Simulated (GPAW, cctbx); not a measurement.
# CoHOF: does the functional change the density? PBE, LDA and SCAN

CoHOF, hexagonal, space group P6₃mc (No. 186); a = 3.173 Å and c = 9.196 Å. The same cell was run with PBE, LDA and SCAN in GPAW, and the bars show how far three structure factors of the conventional cell lie from those by PBE. The cell and the atoms were relaxed with PBE first. The run is spin-polarised and started ferromagnetic. Core electrons are frozen as in free atoms, for SCAN as in those by PBE.

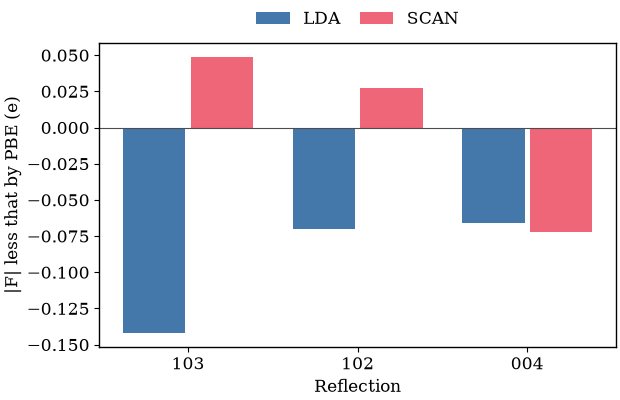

| functional | F(103) (e) | F(102) (e) | F(004) (e) |
| --- | --- | --- | --- |
| PBE | 42.414 | 24.363 | 21.686 |
| LDA | 42.272 | 24.293 | 21.620 |
| SCAN | 42.463 | 24.390 | 21.614 |

The largest difference is −0.142 e, by LDA on 103. For comparison, bonding itself changes |F| of 103 by 0.440 e with PBE, so the functional matters on that scale. The run says nothing on whether this crystal structure is the stable one.

Values given without a source come from calculations.

Measured cost of the runs behind these results (CoHOF), on shared hosts:

| program | run | level | atoms | k-mesh | cutoff | hardware | runs | wall time |
| --- | --- | --- | --- | --- | --- | --- | --- | --- |
| GPAW | SCF and density | PBE, spin-polarised | 8 | 7×7×2 | 550 eV | 4 MPI ranks of Intel Xeon Platinum 8488C (Sapphire Rapids) | 1 | 38 s |
| cctbx | structure factors | – | – | – | – | 1 thread of Intel Xeon Platinum 8488C (Sapphire Rapids) | 3 | 0.25 to 0.33 s each |
| GPAW | SCF and density | LDA, spin-polarised | 8 | 7×7×2 | 550 eV | 4 MPI ranks of Intel Xeon Platinum 8488C (Sapphire Rapids) | 1 | 28 s |
| GPAW | SCF and density | SCAN, spin-polarised | 8 | 7×7×2 | 550 eV | 4 MPI ranks of Intel Xeon Platinum 8488C (Sapphire Rapids) | 1 | 43 s |

Each time is that of one step. Some steps read the files of earlier runs, which need not all be listed here.
